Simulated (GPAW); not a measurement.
## HfO₂: calculation of the molecule and its ions (part 1 of 2)

- system: HfO₂
- method: LDA (PW92)/sz(dzp), scalar-relativistic datasets (GPAW 26.7.0)

The geometry comes from this level: GFN2-xTB.

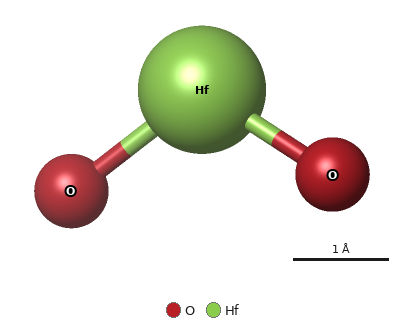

Fig. 1: The structure as given in the input (ball-and-stick view, seen at a tilt). Sticks mark near contacts. Bond lengths as drawn: Hf–O 1.78 Å.

Input file (calc.py)
```python
from ase.io.zmatrix import parse_zmatrix
from gpaw import GPAW

# Atomic positions
mol = parse_zmatrix("""
O
Hf 1 1.784125
O 2 1.784018 1 112.48313
""")
mol.center(vacuum=4.5)

energies = {}
for name, charge, unpaired in [("neutral", 0, 0), ("oxidised", 1, 1)]:
    mol.set_initial_magnetic_moments([unpaired / len(mol)] * len(mol))
    dft = GPAW(mode="lcao",
               basis="sz(dzp)",
               h=0.25,
               xc="LDA",
               charge=charge,
               occupations={"name": "fermi-dirac", "width": 0.01, "fixmagmom": unpaired > 0},
               maxiter=100,
               symmetry="off",
               txt="-")
    mol.calc = dft
    energies[name] = mol.get_potential_energy()
    print(f'{name:10} {energies[name]:12.5f} eV')

ip = energies["oxidised"] - energies["neutral"]
print(f"Vertical IP = {ip:.3f} eV")
```

Machine: 1 thread of Arm Neoverse N1, 24 GiB of memory available, shared host.

Command:
```bash
python3 calc.py
```

The program's output
```
__  _  _
 | _ |_)|_||  |
 |__||  | ||/\| - 26.7.0

units:  Angstrom and eV
cores:  1
OpenMP: False

Versions:
  Python: 3.12.14
  ASE:    3.29.0
  Numpy:  2.5.5
  Scipy:  1.18.1
  Libxc:  7.0.0

        _gpaw.cpython-312-aarch64-linux-gnu.so

Input parameters:
  mode=LCAO(),
  basis={'default': 'sz(dzp)'},
  charge=0.0,
  h=0.25,
  maxiter=100,
  occupations=Occupations(name='fermi-dirac', width=0.01, fixmagmom=False),
  symmetry=Symmetry(point_group=False, time_reversal=False),
  xc=XC(name='LDA')
        .---------------------------.
       /|                           |
      / |                           |
     /  |                           |
    /   |                           |
   /    |                           |
  /     |                           |
 *      |                           |
 |      |             O             |
 |      |                           |
 |      |      O   Hf               |
 |      .---------------------------.
 |     /                           /
 |    /                           /
 |   /                           /
 |  /                           /
 | /                           /
 |/                           /
 *---------------------------*

Atoms  # Å, Bohr magnetons
|   | symbol |        x |        y |        z |    initial magnetic moments |
|---|--------|----------|----------|----------|-----------------------------|
| 0 |      O | 4.500000 | 4.500000 | 4.500000 | ( 0.0000,  0.0000,  0.0000) |
| 1 |     Hf | 6.284125 | 4.500000 | 4.500000 | ( 0.0000,  0.0000,  0.0000) |
| 2 |      O | 6.966354 | 6.148419 | 4.500000 | ( 0.0000,  0.0000,  0.0000) |

Unit cell  # Å
| periodic |         x |         y |        z |   lengths |    angles |
|----------|-----------|-----------|----------|-----------|-----------|
|       no | 11.466354 |  0.000000 | 0.000000 | 11.466354 | 90.000000 |
|       no |  0.000000 | 10.648419 | 0.000000 | 10.648419 | 90.000000 |
|       no |  0.000000 |  0.000000 | 9.000000 |  9.000000 | 90.000000 |

Number of symmetries: 1
Symmetry operations  # r_c * U_cc + t_c -> r_c
|   | kind |            matrix            |
|---|------|------------------------------|
| 0 |  E   |  1, 0, 0,  0, 1, 0,  0, 0, 1 |

BZ-sampling:
  Number of BZ points: 1
  Number of IBZ points: 1

  Monkhorst-Pack size: [1, 1, 1]
  Monkhorst-Pack shift: [0, 0, 0]

K-points  # in reciprocal-cell coordinates
|   |                                coordinates |     weight |
|---|--------------------------------------------|------------|
| 0 | (  0.00000000,   0.00000000,   0.00000000) | 1.00000000 |

basis functions: 21
Spin-components: 1 (collinear spins)
Bands:           19
Projectors:      16
Spin-degeneracy: 2
Datatype:        <class 'float'>

  Storage: CPU
  Wave functions: 3_192 bytes (3_192 per core)

Parallelization:
  kpt:    1
  domain: 1
  band:   1

Density:
  Valence electrons: 24.0
  Components: 1
  Grid points: [44 44 36]
  Charge: 0.0  # |e|

Potential:
  Grid points: [44 44 36]

species:
  O:
    name:    Oxygen
    Z:       8.0
    valence: 6
    core:    2
    charge:  0.0  # [|e|]
    file:    O.LDA.gz
    compensation charges:
      type: gauss
      rc: 0.21  # [Å]
      lmax: 2
    cutoffs:
      filter: 1.17  # [Å]
      core: 0.83  # [Å]
    projectors
    | kind |    occ | energy [eV] | rcut [Å] |
    |------|--------|-------------|----------|
    |   2s |  2.000 |     -23.752 |    0.688 |
    |   2p |  4.000 |      -9.195 |    0.598 |
    |    s |        |       3.459 |    0.688 |
    |    p |        |      18.016 |    0.598 |
    |    d |        |       0.000 |    0.619 |

    LCAO basis set for O:
      Name: sz(dzp)
      File: O.dzp.basis.gz
      Number of radial functions: 2
      Number of spherical harmonics: 4
        l=0, rc=4.3438 Bohr: 2s-sz confined orbital
        l=1, rc=5.3906 Bohr: 2p-sz confined orbital
      Number of RI-basis functions 0

  Hf:
    name:    Hafnium
    Z:       72.0
    valence: 12
    core:    60
    charge:  0.0  # [|e|]
    file:    Hf.LDA.gz
    compensation charges:
      type: gauss
      rc: 0.41  # [Å]
      lmax: 2
    cutoffs:
      filter: 2.36  # [Å]
      core: 4.02  # [Å]
    projectors
    | kind |    occ | energy [eV] | rcut [Å] |
    |------|--------|-------------|----------|
    |   5s |  2.000 |     -66.988 |    1.397 |
    |   6s |  2.000 |      -5.250 |    1.397 |
    |   5p |  6.000 |     -35.740 |    1.307 |
    |   6p |  0.000 |      -1.470 |    1.307 |
    |   5d |  2.000 |      -2.880 |    1.334 |
    |    d |        |      24.331 |    1.334 |

    LCAO basis set for Hf:
      Name: sz(dzp)
      File: Hf.dzp.basis.gz
      Number of radial functions: 5
      Number of spherical harmonics: 13
        l=0, rc=3.5625 Bohr: 5s-sz confined orbital
        l=0, rc=9.5469 Bohr: 6s-sz confined orbital
        l=1, rc=4.3125 Bohr: 5p-sz confined orbital
        l=1, rc=13.4375 Bohr: 6p-sz confined orbital
        l=2, rc=8.5000 Bohr: 5d-sz confined orbital
      Number of RI-basis functions 0

Reference energy: -413697.144625  # eV

eigensolver:
  <gpaw.new.lcao.eigensolver.LCAOEigensolver object at 0xe961dc929d90>
density mixing:
  MSR1-Mixer
  Pratt-step length: 0.05
  Maximum mixing coefficient: 0.75
  Old densities: 10
  SVD Regularization: 0.005
  Good broyden scale: 1.0
  Trust region scale: 1.0
  Backstep threshold: 4.0
  History deletion threshold: 6.0
  Fourier metric: weight=20.0, sigma=0.015

occupation numbers:
  Fermi-Dirac:
    width: 0.0100  # eV

FastPoissonSolver using
    Stencil: 6*3+1=19 point O(h^6) finite-difference Laplacian
    FFT axes: []
    FST axes: [np.int64(2), np.int64(0), np.int64(1)]

xc functional:
  name: None
interpolation: tri-quintic # 5. degree polynomial

        .---------------------------.
       /|                           |
      / |                           |
     /  |                           |
    /   |                           |
   /    |                           |
  /     |                           |
 *      |                           |
 |      |             O             |
 |      |                           |
 |      |      O   Hf               |
 |      .---------------------------.
 |     /                           /
 |    /                           /
 |   /                           /
 |  /                           /
 | /                           /
 |/                           /
 *---------------------------*

Atoms  # Å, Bohr magnetons
|   | symbol |        x |        y |        z |    initial magnetic moments |
|---|--------|----------|----------|----------|-----------------------------|
| 0 |      O | 4.500000 | 4.500000 | 4.500000 | ( 0.0000,  0.0000,  0.0000) |
| 1 |     Hf | 6.284125 | 4.500000 | 4.500000 | ( 0.0000,  0.0000,  0.0000) |
| 2 |      O | 6.966354 | 6.148419 | 4.500000 | ( 0.0000,  0.0000,  0.0000) |

Unit cell  # Å
| periodic |         x |         y |        z |   lengths |    angles |
|----------|-----------|-----------|----------|-----------|-----------|
|       no | 11.466354 |  0.000000 | 0.000000 | 11.466354 | 90.000000 |
|       no |  0.000000 | 10.648419 | 0.000000 | 10.648419 | 90.000000 |
|       no |  0.000000 |  0.000000 | 9.000000 |  9.000000 | 90.000000 |

Number of symmetries: 1
Symmetry operations  # r_c * U_cc + t_c -> r_c
|   | kind |            matrix            |
|---|------|------------------------------|
| 0 |  E   |  1, 0, 0,  0, 1, 0,  0, 0, 1 |

BZ-sampling:
  Number of BZ points: 1
  Number of IBZ points: 1

  Monkhorst-Pack size: [1, 1, 1]
  Monkhorst-Pack shift: [0, 0, 0]

K-points  # in reciprocal-cell coordinates
|   |                                coordinates |     weight |
|---|--------------------------------------------|------------|
| 0 | (  0.00000000,   0.00000000,   0.00000000) | 1.00000000 |

basis functions: 21
Spin-components: 1 (collinear spins)
Bands:           19
Projectors:      16
Spin-degeneracy: 2
Datatype:        <class 'float'>

  Storage: CPU
  Wave functions: 3_192 bytes (3_192 per core)

Parallelization:
  kpt:    1
  domain: 1
  band:   1

Density:
  Valence electrons: 24.0
  Components: 1
  Grid points: [44 44 36]
  Charge: 0.0  # |e|

Potential:
  Grid points: [44 44 36]

species:
  O:
    name:    Oxygen
    Z:       8.0
    valence: 6
    core:    2
    charge:  0.0  # [|e|]
    file:    O.LDA.gz
    compensation charges:
      type: gauss
      rc: 0.21  # [Å]
      lmax: 2
    cutoffs:
      filter: 1.17  # [Å]
      core: 0.83  # [Å]
    projectors
    | kind |    occ | energy [eV] | rcut [Å] |
    |------|--------|-------------|----------|
    |   2s |  2.000 |     -23.752 |    0.688 |
    |   2p |  4.000 |      -9.195 |    0.598 |
    |    s |        |       3.459 |    0.688 |
    |    p |        |      18.016 |    0.598 |
    |    d |        |       0.000 |    0.619 |

    LCAO basis set for O:
      Name: sz(dzp)
      File: O.dzp.basis.gz
      Number of radial functions: 2
      Number of spherical harmonics: 4
        l=0, rc=4.3438 Bohr: 2s-sz confined orbital
        l=1, rc=5.3906 Bohr: 2p-sz confined orbital
      Number of RI-basis functions 0

  Hf:
    name:    Hafnium
    Z:       72.0
    valence: 12
    core:    60
    charge:  0.0  # [|e|]
    file:    Hf.LDA.gz
    compensation charges:
      type: gauss
      rc: 0.41  # [Å]
      lmax: 2
    cutoffs:
      filter: 2.36  # [Å]
      core: 4.02  # [Å]
    projectors
    | kind |    occ | energy [eV] | rcut [Å] |
    |------|--------|-------------|----------|
    |   5s |  2.000 |     -66.988 |    1.397 |
    |   6s |  2.000 |      -5.250 |    1.397 |
    |   5p |  6.000 |     -35.740 |    1.307 |
    |   6p |  0.000 |      -1.470 |    1.307 |
    |   5d |  2.000 |      -2.880 |    1.334 |
    |    d |        |      24.331 |    1.334 |

    LCAO basis set for Hf:
      Name: sz(dzp)
      File: Hf.dzp.basis.gz
      Number of radial functions: 5
      Number of spherical harmonics: 13
        l=0, rc=3.5625 Bohr: 5s-sz confined orbital
        l=0, rc=9.5469 Bohr: 6s-sz confined orbital
        l=1, rc=4.3125 Bohr: 5p-sz confined orbital
        l=1, rc=13.4375 Bohr: 6p-sz confined orbital
        l=2, rc=8.5000 Bohr: 5d-sz confined orbital
      Number of RI-basis functions 0

Reference energy: -413697.144625  # eV

eigensolver:
  <gpaw.new.lcao.eigensolver.LCAOEigensolver object at 0xe961dc997980>
density mixing:
  MSR1-Mixer
  Pratt-step length: 0.05
  Maximum mixing coefficient: 0.75
  Old densities: 10
  SVD Regularization: 0.005
  Good broyden scale: 1.0
  Trust region scale: 1.0
  Backstep threshold: 4.0
  History deletion threshold: 6.0
  Fourier metric: weight=20.0, sigma=0.015

occupation numbers:
  Fermi-Dirac:
    width: 0.0100  # eV

FastPoissonSolver using
    Stencil: 6*3+1=19 point O(h^6) finite-difference Laplacian
    FFT axes: []
    FST axes: [np.int64(2), np.int64(0), np.int64(1)]

xc functional:
  name: None
interpolation: tri-quintic # 5. degree polynomial

Initialization done in: 1.840 s

convergence criteria:
- Maximum [total energy] change in last 3 cyles: 0.0005 eV / valence electron
- Maximum integral of absolute [dens]ity change: 0.0001 electrons / valence electron
- Maximum integral of absolute [eigenst]ate change: 4e-08 eV^2 / valence electron
maximum number of iterations: 100

SCF iterations
|iter     |     time |      energy | eigst |  dens |
|---------|----------|-------------|-------|-------|
|iter:   1| 00:00:02 |  -21.622924 |      c|       |
|iter:   2| 00:00:02 |  -19.970237 |      c| -0.76 |
|iter:   3| 00:00:02 |  -17.139890 |      c| -0.82 |
|iter:   4| 00:00:02 |  -16.957913 |      c| -0.67 |
|iter:   5| 00:00:02 |  -16.398357 |      c| -1.16 |
|iter:   6| 00:00:02 |  -16.646457 |      c| -1.46 |
|iter:   7| 00:00:03 |  -16.292685 |      c| -1.27 |
|iter:   8| 00:00:03 |  -16.289549 |      c| -1.94 |
|iter:   9| 00:00:03 |  -16.286885c|      c| -2.02 |
|iter:  10| 00:00:03 |  -16.278173c|      c| -2.07 |
|iter:  11| 00:00:03 |  -16.277654c|      c| -2.58 |
|iter:  12| 00:00:03 |  -16.277448c|      c| -2.87 |
|iter:  13| 00:00:04 |  -16.277438c|      c| -3.46 |
|iter:  14| 00:00:04 |  -16.277437c|      c| -3.96 |
|iter:  15| 00:00:04 |  -16.277437c|      c| -5.28c|

Converged in 15 steps
SCF loop duration: 2.513 s (0.168 s/step)
Energy contributions relative to reference atoms: (reference = -413697.144625)

Energy contributions:
  Kinetic:          20.764882
  Coulomb:         -19.051197
  Zero:              2.155773
  External:          0.000000
  Xc:              -20.146894
  Entropy:          -0.000000
  Spinorbit:         0.000000
  ----------------------------
  Free energy:     -16.277437
  Extrapolated:    -16.277437

dipole moment: (0.693022, -1.042181, 0.000000)  # |e|*Ang
```

The GPAW run behind this (3 atoms in its input) took 11 s on one thread of Arm Neoverse N1. The machine was shared, so the time is rough.
